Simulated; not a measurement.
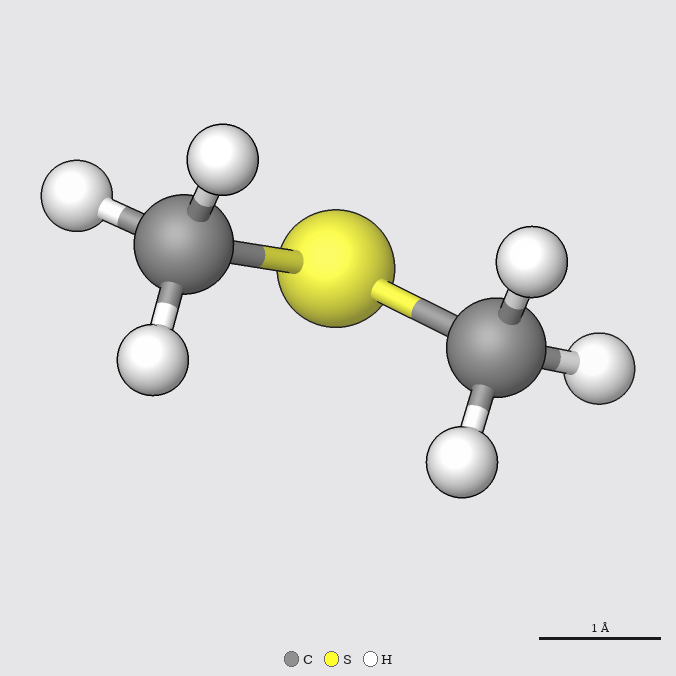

The structure as it stands in the input.

Input file:

```yaml
crystal:
  periodic: [false, false, false]
  atoms:
    - {symbol: C, position_ang: [-0.474893, 1.046888, -0.732491]}
    - {symbol: S, position_ang: [0.826521, -0.185366, -0.836006]}
    - {symbol: C, position_ang: [0.522604, -1.063361, 0.700093]}
    - {symbol: H, position_ang: [-1.461291, 0.579205, -0.706684]}
    - {symbol: H, position_ang: [-0.404731, 1.666017, -1.627382]}
    - {symbol: H, position_ang: [-0.347395, 1.684079, 0.145067]}
    - {symbol: H, position_ang: [-0.474336, -1.508754, 0.710541]}
    - {symbol: H, position_ang: [1.262812, -1.861254, 0.767403]}
    - {symbol: H, position_ang: [0.639306, -0.403755, 1.562459]}
basis:
  gaussian: {orbitals: "6-31G*"}
hamiltonian: {xc: {name: BLYP}, dispersion: d3bj}
md: {timestep: 1 fs, n_steps: 30, ensemble: nvt_nose_hoover, temperature: 1000, initial_velocities: maxwell_boltzmann, seed: 946}
```

Command:

```sh
dft run in.yaml --threads 2 --pin off --events-out ev --progress --plain --max-ram 32768MiB --backend cpu
```

What the program printed (its end):

```
mean field -13004.39355319 eV, -477.9026483850 hartree, gradient 1.8e-5 eV, S^2 0.000000; 1 other end points of the search recorded, 0 dependent functions left out
the calculation of the forces begins
reference -13004.39380210 eV, -477.9026575324 hartree; 17, 17 occupied and 44, 44 virtual orbitals, 816 factors
md step    30: t =    30.00 fs  T =   269.6 K  F+E_penalty+E_count = -13004.72711279 eV  E_kin = 0.243944 eV  conserved = -13004.50190720 eV  (26 SCF iters, 3 dispersion substeps)
Total energy: -13004.72736171 eV, -477.9149156219 hartree
Atom 0 at    -0.592680     1.124751    -0.687154 Å, force     1.679747    -2.198383     2.583008 eV/Å
Atom 1 at     0.877967    -0.231718    -0.913215 Å, force    -1.092974     0.341632     0.782763 eV/Å
Atom 2 at     0.527273    -1.032274     0.816702 Å, force     0.099906     0.921019    -2.249237 eV/Å
Atom 3 at    -1.430928     0.793549    -1.222486 Å, force    -1.333815    -0.458534    -1.321969 eV/Å
Atom 4 at    -0.147134     2.027272    -1.061934 Å, force    -0.054285     0.887532     0.261150 eV/Å
Atom 5 at    -0.894695     0.999671     0.440405 Å, force     0.820039     1.028319    -1.780727 eV/Å
Atom 6 at    -0.507121    -1.288663     0.737261 Å, force    -1.070647     0.117930     0.625851 eV/Å
Atom 7 at     1.051401    -1.927197     1.001235 Å, force     1.203185    -1.358607    -0.106100 eV/Å
Atom 8 at     0.854460    -0.273057     1.482913 Å, force    -0.251156     0.719093     1.205261 eV/Å
Dipole moment:    -0.282897     0.067924     0.296642 e Å
```

Self-consistency was reached.

Timing: the run behind this (9 atoms in its input) took 34 s (wall time) on 2 threads (processor not recorded). The program was a development build.
